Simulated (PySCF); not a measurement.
**C6H9FO (SMILES CCCC(=C=O)CF): density, localisation and related maps**

```
atom    x (Å)    y (Å)    z (Å)
   C  -1.8827  -0.5782  -1.5676
   C  -1.1291  -0.3417  -0.2646
   C   0.2074   0.3605  -0.5191
   C   0.9591   0.6293   0.7702
   C   0.9642   1.8162   1.2963
   O   0.9228   2.8780   1.7696
   C   1.7668  -0.4848   1.3683
   F   2.9561  -0.6502   0.6829
   H  -2.8278  -1.0794  -1.3739
   H  -2.0904   0.3669  -2.0646
   H  -1.2962  -1.1986  -2.2414
   H  -1.7358   0.2740   0.4027
   H  -0.9545  -1.2979   0.2328
   H   0.8377  -0.2616  -1.1584
   H   0.0236   1.3024  -1.0382
   H   2.0355  -0.2842   2.4093
   H   1.2362  -1.4386   1.2856
```

Geometry: GFN2-xTB.

Level of theory: PBE0/pcSseg-1, SCF density, gas phase, non-relativistic in PySCF 2.14.0.

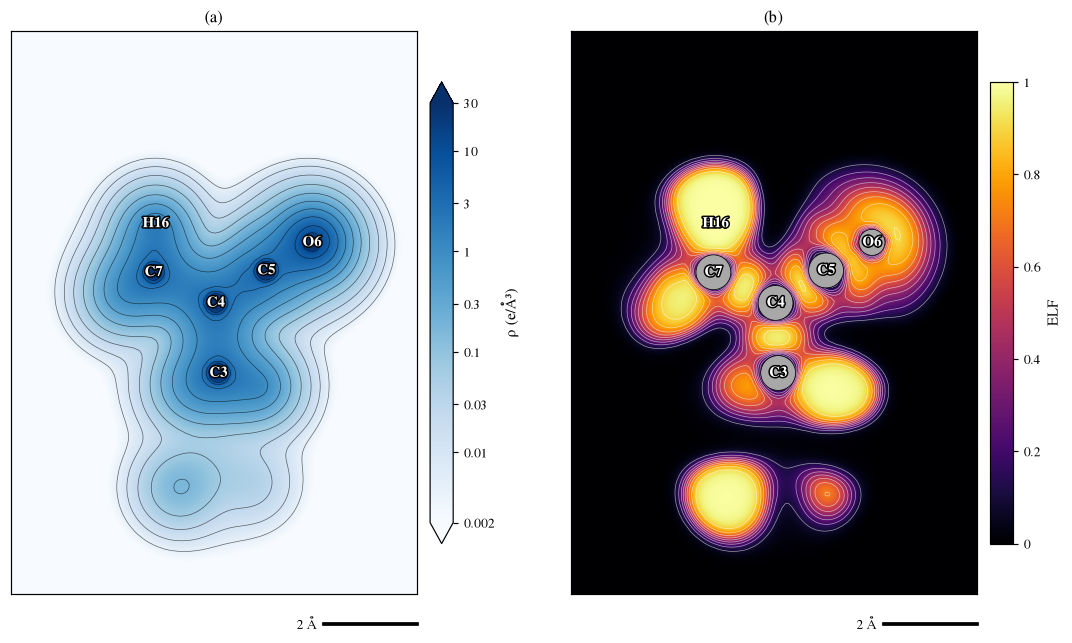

Figure 1. (a) electron density; (b) ELF on the plane of atoms C3, C4 and C5. Grey discs cover the atomic cores in the ELF map.

What does the map show?

The plane passes through C, O and H nuclei. C–O (1.16 Å): the density is about 3.6 e/Å³ at the midpoint; the ELF peaks at about 0.85 between the atoms; a short, multiple covalent bond. C–C (1.30 Å): the density is about 2.3 e/Å³ at the midpoint; the ELF peaks at about 0.90 between the atoms; a short, multiple covalent bond. C–H (1.09 Å): ρ is about 2.1 e/Å³ halfway; the ELF climbs to about 1 towards the hydrogen, as it does in any bond to H (a covalent bond by its length). C–C (1.50 Å): ρ is about 1.7 e/Å³ halfway; the ELF peaks at about 0.95 between the atoms (localised, covalent bonding). The ELF also peaks beside O6, away from the bonds: lone-pair regions.

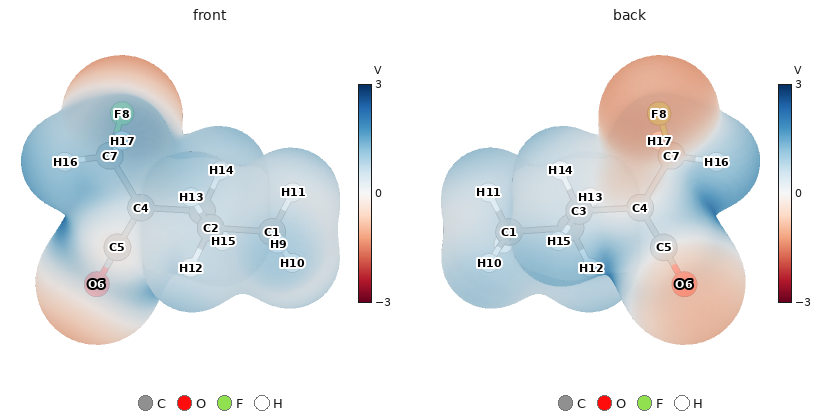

Figure 2. The electrostatic potential painted on the density surface at 0.004 e/bohr³, seen from the front and from behind; red is negative and blue positive.

Describe the electrostatic potential map.

The most negative region (about −1.2 V) lies over F8, the most positive (about +2.0 V) over C5.

What dipole moment does the calculation give?

Its dipole moment is 2.22 D.

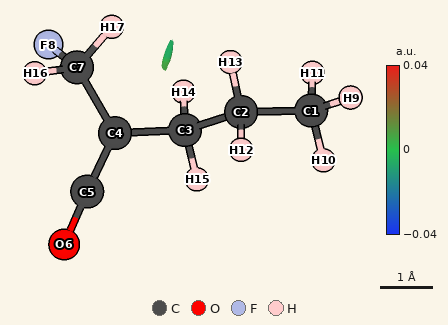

Figure 3. Non-covalent interaction (NCI) plot: the surface where the reduced density gradient is 0.5, for densities under 0.05 a.u., coloured by sign(λ₂)ρ; seen across its widest extent.

What holds or crowds the atoms apart from the covalent bonds?

Between H13 and C2 on one side and H17 and C7 on the other: a weak contact (green).

The PBE0/pcSseg-1 NMR shielding run behind this (17 atoms in its input) took 58 s (wall time) on one thread of Arm Neoverse N1, with a peak memory of 0.9 GiB. The host was shared with other jobs.
